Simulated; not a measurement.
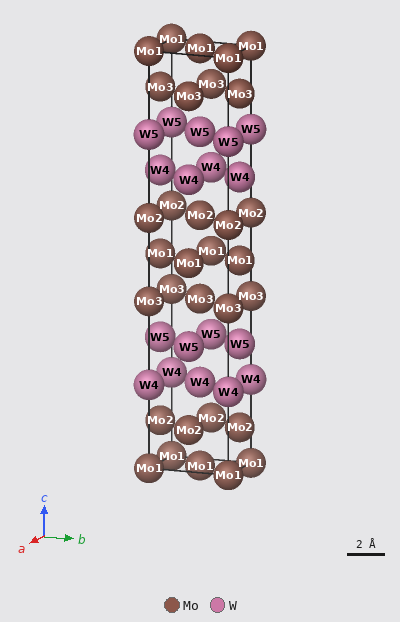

**Figure 1.** The structure as given in the input (spheres-only view of the cell 4 times as large as that of the calculation, set on its symmetry axes, seen slightly off an axis; atoms are numbered from 1 in the order of the input). An atom can appear more than once, as a periodic image.

## Two runs on Mo3W2

System: Mo3W2 (Fmmm, 5 atoms in the cell).
Method of run A: DFT PBE, scalar-relativistic, plane waves, PAW, no spin polarisation.

The structure was made by a generator, so it may or may not be a known phase. Text and figures count atoms from 1; the logs count them from 0 in places.

The input, run A:
```yaml
crystal:
  lattice:
    - [0.0, 2.32288178, 11.61440889]
    - [1.64252546, 0.0, 11.61440889]
    - [1.64252546, 2.32288178, 0.0]
  atoms:
    - { symbol: Mo, position: [0.0, 0.0, 0.0] }
    - { symbol: Mo, position: [0.6, 0.6, 0.4] }
    - { symbol: Mo, position: [0.4, 0.4, 0.6] }
    - { symbol: W, position: [0.2, 0.2, 0.8] }
    - { symbol: W, position: [0.8, 0.8, 0.2] }
basis:
  ecutwfc: 420
kpoints:
  mp_grid: { grid: [6, 6, 6] }
hamiltonian:
  xc: pbe
scf:
  occupations: { method: gaussian, width: 0.1 }
  lower_state_search: "off"
output:
  forces: true
  stress: true
  eigenvalues: true
```

Launched with:
```bash
dft run input.yaml --threads 4 --pin off --max-ram 8192MiB --backend cpu --events-out ev --progress --plain --runs-dir out
```

Hardware: 4 threads of Intel Xeon @ 2.50GHz (Skylake/Cascade Lake), 189 GiB of memory available, shared host.

Output, shortened to warnings, some set-up lines, iterations and results (run A):
```
Basis set: ecut = 420 eV, 1753 PW (Γ), FFT grids on a1−a2, a2, a3, exchange–correlation on 40×160×40 points (8 copies of the dense FFT grid, shifted against one another)
Symmetry: 8 space group operations
k-points: 46 of 216
Initial density: superposition of atomic densities (neutral atoms: chi_scale 0, normalization atom), corrected by the library's trained network
[...]
SCF iter   1: F=—  HF=-35637.126937 eV  |F-HF|=—  |Δ(HF+E_count)|=         —  Δρ=3.32e-3  dr2=8.31e-2  ethr=1.77e-3  ⟨swp⟩=4.3  Hψ=7221  notcnv=0
SCF iter   2: F=—  HF=-35637.124983 eV  |F-HF|=—  |Δ(HF+E_count)|=   1.95e-3  Δρ=1.86e-3  dr2=3.42e-2  ethr=1.19e-4  ⟨swp⟩=1.0  Hψ=2300  notcnv=0
SCF iter   3: F=—  HF=-35637.123608 eV  |F-HF|=—  |Δ(HF+E_count)|=   1.38e-3  Δρ=3.01e-4  dr2=9.37e-4  ethr=4.88e-5  ⟨swp⟩=1.6  Hψ=1911  notcnv=0
SCF iter   4: F=—  HF=-35637.123514 eV  |F-HF|=—  |Δ(HF+E_count)|=   9.41e-5  Δρ=8.51e-5  dr2=3.52e-5  ethr=1.34e-6  ⟨swp⟩=1.6  Hψ=1911  notcnv=0
SCF iter   5: F=—  HF=-35637.123522 eV  |F-HF|=—  |Δ(HF+E_count)|=   8.62e-6  Δρ=2.44e-5  dr2=1.30e-6  ethr=5.03e-8  ⟨swp⟩=2.0  Hψ=2318  notcnv=0
SCF iter   6: F=-35637.123522 eV  HF=-35637.123522 eV  |F-HF|=2.92e-8  |Δ(HF+E_count)|=   5.72e-8  Δρ=4.55e-6  dr2=4.02e-8  ethr=1.43e-10  ⟨swp⟩=8.2  Hψ=8072  notcnv=0
SCF 1 converged in 6 iterations: F = -35637.123522 eV  dr2 = 4.02e-8
SCF converged after 6 iterations
Free energy (F): -35637.123522 eV
Harris-Foulkes:  -35637.123522 eV  (|F-HF|=2.92e-8)
Internal energy: -35637.112008 eV  (E = F + TS)
E sigma→0 (E₀):  -35637.117765 eV
Entropy (-TS):   -0.011514 eV (-2.303 meV/atom)
Fermi energy:    18.887374 eV
--- Per-component energies (eV) ---
  E_band       = -518.992769
  E_kinetic    = 2197.964658
  E_local      = -3973.941977  (includes V_loc(G=0)·N_el)
  E_nonlocal   = 426.450691
  E_hartree    = 1331.183349
  E_xc         = -1075.864834
  E_vxc        = -1153.229698  (∫ρ·V_xc dr)
  E_paw        = -26726.343463  (= ΣΔE_a)
  E_vpaw       = -678.604711  (= ΣTr[D̂ρ^β])
  E_aug_tail   = 0.000004  (compensation charges beyond the density's cutoff)
  E_ewald      = -7816.560436
  E_smearing   = -0.011514  (= −TS)
  E_closure    = -0.000000  (closes the sum)
  Σ components = -35637.123522   (vs F -35637.123522, Δ=0.00e0)
--- Forces (eV/Å), atoms counted from 1 ---
  atom   1  Mo     0.00000000     0.00000000    -0.00000000
  atom   2  Mo     0.00000000     0.00000000     0.02661397
  atom   3  Mo     0.00000000     0.00000000    -0.02661397
  atom   4  W      0.00000000     0.00000000     0.02721235
  atom   5  W      0.00000000     0.00000000    -0.02721235
  max |Σ_I F_I| component: 0.00e0 eV/Å
--- Stress (GPa, compression-positive) ---
      -24.481520       0.000000       0.000000
        0.000000     -24.862458       0.000000
        0.000000       0.000000     -22.540018
  P = ⅓ Tr σ = -23.9613 GPa (-239.613 kbar)
```

The input of run B differs as follows (lines with − go, lines with + come):
```diff
-    - [0.0, 2.32288178, 11.61440889]
-    - [1.64252546, 0.0, 11.61440889]
-    - [1.64252546, 2.32288178, 0.0]
+    - [0.0, 2.2295057509, 11.2778297884]
+    - [1.5806404544, 0.0, 11.2778297884]
+    - [1.5806404544, 2.2295057509, 0.0]
-    - { symbol: Mo, position: [0.0, 0.0, 0.0] }
-    - { symbol: Mo, position: [0.6, 0.6, 0.4] }
-    - { symbol: Mo, position: [0.4, 0.4, 0.6] }
-    - { symbol: W, position: [0.2, 0.2, 0.8] }
-    - { symbol: W, position: [0.8, 0.8, 0.2] }
+    - { symbol: Mo, position: [0.0, 0.0, 0.0], spin: 1.0 }
+    - { symbol: Mo, position: [0.5994910338, 0.5994910338, 0.4005089662], spin: 1.0 }
+    - { symbol: Mo, position: [0.4005089662, 0.4005089662, 0.5994910338], spin: 1.0 }
+    - { symbol: W, position: [0.1996899247, 0.1996899247, 0.8003100753] }
+    - { symbol: W, position: [0.8003100753, 0.8003100753, 0.1996899247] }
+  populations: true
+magnetization:
+  spin_polarized: true
```

Predict how the results change.

With the same functional and potentials, run B lies 151.3 meV per atom lower. The pressure goes from −23.96 to 0.05 GPa. The volume per atom goes from 17.73 to 15.90 Å³. With spin allowed, the absolute moment of the cell comes to 0.00 μB. The SCF takes 15 iterations against 6. The plane waves at Γ go from 1753 to 1591. On the same kind of shared host run B took about 4.3 times as long. The two runs start from different initial densities, which also moves the count.

Output, shortened to warnings, some set-up lines, iterations and results (run B):
```
WARN: the starting moments were not kept: the SCF closed with an absolute magnetisation of 3.0e-6 μB, where they sum to 3 μB in size (3 sites). That is at most 0.1 of that sum. Measured as dr2_m measures the in/out step, that magnetisation stands 7.1e-13 eV from none, at or under the dr2_threshold of 1.0e-7 eV: it is no larger than a step whose dr2_m would equal this threshold. The system may …
Basis set: ecut = 420 eV, 1591 PW (Γ), FFT grids on a1−a2, a2, a3, exchange–correlation on 40×160×40 points (8 copies of the dense FFT grid, shifted against one another)
Symmetry: 8 space group operations
k-points: 46 of 216
Initial density: superposition of atomic densities (chi_scale 0.1, normalization cell)
[...]
SCF iter   1: F=—  HF=-35640.178943 eV  |F-HF|=—  |Δ(HF+E_count)|=         —  Δρ=8.15e-2 (↑8.15e-2 ↓3.48e-2)  dr2=1.48e1  dr2_m=1.07e0  M=0.412 μB ∫|m|=0.518 μB  β_m=0.30  …
SCF iter   2: F=—  HF=-35638.822562 eV  |F-HF|=—  |Δ(HF+E_count)|=    1.36e0  Δρ=5.61e-2 (↑5.61e-2 ↓2.71e-2)  dr2=5.45e0  dr2_m=5.70e-1  M=0.298 μB ∫|m|=0.416 μB  β_m=0.30  …
SCF iter   3: F=—  HF=-35637.803235 eV  |F-HF|=—  |Δ(HF+E_count)|=    1.02e0  Δρ=2.37e-2 (↑2.30e-2 ↓2.37e-2)  dr2=5.71e-1  dr2_m=2.98e-1  M=0.224 μB ∫|m|=0.344 μB  β_m=0.30  …
SCF iter   4: F=—  HF=-35637.812453 eV  |F-HF|=—  |Δ(HF+E_count)|=   9.22e-3  Δρ=1.68e-2 (↑1.68e-2 ↓1.48e-2)  dr2=7.86e-2  dr2_m=1.68e-1  M=0.144 μB ∫|m|=0.259 μB  β_m=0.30  …
SCF iter   5: F=—  HF=-35637.838449 eV  |F-HF|=—  |Δ(HF+E_count)|=   2.60e-2  Δρ=1.21e-2 (↑1.05e-2 ↓1.21e-2)  dr2=1.18e-2  dr2_m=9.15e-2  M=0.107 μB ∫|m|=0.205 μB  β_m=0.30  …
[... 6 lines ...]
SCF iter  12: F=—  HF=-35637.880074 eV  |F-HF|=—  |Δ(HF+E_count)|=   1.00e-6  Δρ=2.91e-5 (↑1.12e-5 ↓2.91e-5)  dr2=1.45e-6  dr2_m=2.41e-7  M=0.000 μB ∫|m|=0.001 μB  β_m=0.98  …
SCF iter  13: F=-35637.880074 eV  HF=-35637.880075 eV  |F-HF|=3.09e-8  |Δ(HF+E_count)|=   1.99e-7  Δρ=5.98e-6 (↑3.45e-6 ↓5.98e-6)  dr2=4.50e-8  dr2_m=1.41e-8  M=0.000 μB …
SCF iter  14: F=-35637.880075 eV  HF=-35637.880075 eV  |F-HF|=2.40e-10  |Δ(HF+E_count)|=   1.48e-8  Δρ=7.74e-7 (↑3.66e-7 ↓7.74e-7)  dr2=4.36e-10  dr2_m=2.27e-10  M=0.000 μB …
SCF iter  15: F=-35637.880075 eV  HF=-35637.880075 eV  |F-HF|=7.28e-12  |Δ(HF+E_count)|=  2.55e-10  Δρ=6.59e-8 (↑3.98e-8 ↓6.59e-8)  dr2=5.99e-12  dr2_m=1.88e-12  M=0.000 μB …
SCF 1 converged in 15 iterations: F = -35637.880075 eV  dr2 = 5.99e-12
SCF converged after 15 iterations
Magnetization: 0.0000 μB (35.0000 up, 35.0000 down)
Absolute magnetization: 0.0000 μB (∫|ρ↑−ρ↓|, with the PAW one-centre terms)
Spin contamination: 0.0000 ħ² per cell (⟨S²⟩ above its minimum at these occupations)
Per-site moments (μB) at R_I (Å): [(-9.23574399000581e-7, 1.1273497566047195), (5.715230404355065e-7, 1.1273497566047195), (5.715230401964214e-7, 1.1273497566047195), (-2.97211472378242e-8, 1.1273497566047195), (-2.9721147802380142e-8, 1.1273497566047195)]
Free energy (F): -35637.880075 eV
Harris-Foulkes:  -35637.880075 eV  (|F-HF|=7.28e-12)
Internal energy: -35637.871823 eV  (E = F + TS)
E sigma→0 (E₀):  -35637.875949 eV
Entropy (-TS):   -0.008251 eV (-1.650 meV/atom)
Fermi energy:    21.455312 eV
--- Per-component energies (eV) ---
  E_band       = -345.838913
  E_kinetic    = 2220.959213
  E_local      = -3590.043746  (includes V_loc(G=0)·N_el)
  E_nonlocal   = 428.355920
  E_hartree    = 1220.257324
  E_xc         = -1084.238950
  E_vxc        = -1164.482938  (∫ρ·V_xc dr)
  E_paw        = -26728.305460  (= ΣΔE_a)
  E_vpaw       = -681.141995  (= ΣTr[D̂ρ^β])
  E_aug_tail   = 0.000007  (compensation charges beyond the density's cutoff)
  E_ewald      = -8104.856131
  E_smearing   = -0.008251  (= −TS)
  E_closure    = 0.000000  (closes the sum)
  Σ components = -35637.880075   (vs F -35637.880075, Δ=0.00e0)
--- Forces (eV/Å), atoms counted from 1 ---
  atom   1  Mo     0.00000000     0.00000000    -0.00000000
  atom   2  Mo     0.00000000     0.00000000     0.01975822
  atom   3  Mo    -0.00000000     0.00000000    -0.01975822
  atom   4  W      0.00000000     0.00000000    -0.00656388
  atom   5  W     -0.00000000     0.00000000     0.00656388
  max |Σ_I F_I| component: 8.67e-19 eV/Å
--- Stress (GPa, compression-positive) ---
        0.092167       0.000000      -0.000000
        0.000000      -0.003963      -0.000000
       -0.000000      -0.000000       0.075580
  P = ⅓ Tr σ = 0.0546 GPa (0.546 kbar)
--- Löwdin populations: 5 sites ---
  site symbol       q [e]    m [muB]
     0     Mo     13.9469    -0.0000
     1     Mo     13.9759     0.0000
     2     Mo     13.9759     0.0000
     3      W     13.8047    -0.0000
     4      W     13.8047    -0.0000
  spilling = 0.007026 (of n_electrons = 70.000000)
```

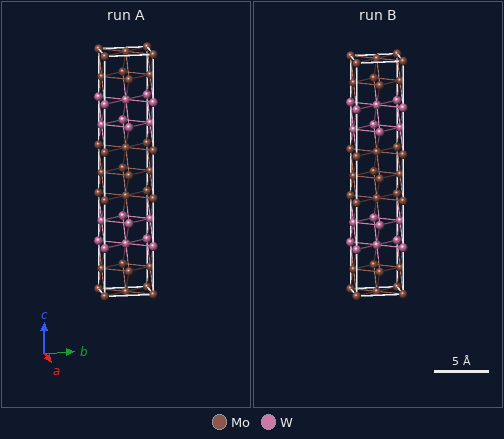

**Figure 2.** The two input geometries at one scale (ball-and-stick view of the cell 4 times as large as that of the calculation, set on its symmetry axes, seen slightly off an axis). The largest moves relative to the cell, 0.011 Å, are those of Mo atoms. Largest moves by element: Mo 0.011 Å, W 0.007 Å. Cell: a 3.285 → 3.161 Å (−3.8 %), b 4.646 → 4.459 Å (−4.0 %), c 23.229 → 22.556 Å (−2.9 %). Volume −10.3 %. Among the contacts that change: W–W 2.845 → 2.733 Å, Mo–Mo 2.845 → 2.733 Å, Mo–W 2.845 → 2.758 Å, W–W 2.845 → 2.766 Å.

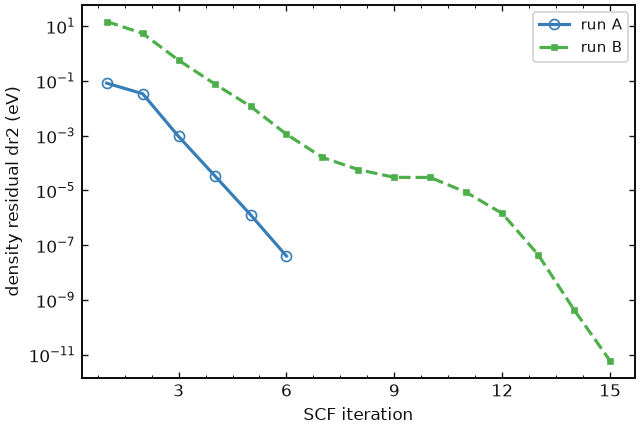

**Figure 3.** Convergence of the two runs: density residual dr2 against the SCF iteration. Run A takes 6 iterations in all, and run B takes 15.

The two runs side by side:

| quantity | run A | run B |
| --- | --- | --- |
| outcome | converged | converged |
| free energy per atom (eV) | −7127.4247 | −7127.5760 |
| energy per atom, smearing taken to zero (eV) | −7127.4236 | −7127.5752 |
| gap on the mesh (eV) | 0.00 | 0.00 |
| pressure (GPa) | −23.96 | 0.05 |
| volume per atom (Å³) | 17.73 | 15.90 |
| largest force (eV/Å) | 0.027 | 0.020 |
| SCF iterations | 6 | 15 |
| irreducible k-points | 46 | 46 |
| plane waves at Γ | 1753 | 1591 |
| net moment of the cell (μB) | – | 0.00 |
| absolute moment of the cell (μB) | – | 0.00 |
| wall time (shared host) | 3.7 s | 16 s |

For both runs: Spin–orbit coupling is left out, which matters for W. For run A: The cell is under a tension of 24 GPa at this level, so it is not at its equilibrium volume. For run B: Warnings: some starting moments were not kept.
